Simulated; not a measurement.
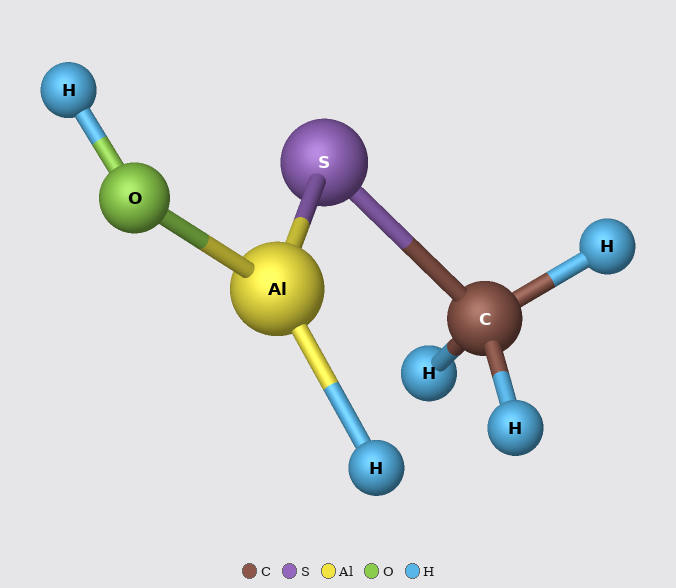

Sticks follow a distance rule. Harmonic vibrations computed with RKS PBE0-D4/def2-TZVP at a stationary point of the same level.

Q: Minimum or transition state?

A: A minimum: no imaginary frequency, and the lowest mode lies at 75 cm⁻¹.

Q: List the wavenumbers.

A: 21 modes: 75, 114, 137, 227, 334, 489, 492, 597, 676, 724, 871, 975, 984, 1353, 1469, 1479, 1963, 3064, 3152, 3163, 3968 cm⁻¹.

Timing: the PBE0-D4/def2-TZVP vibrational analysis behind this (9 atoms in its input) needed 2.5 min of wall time on 2 threads of Arm Neoverse V1. The host was shared with other jobs. The program was a development build.
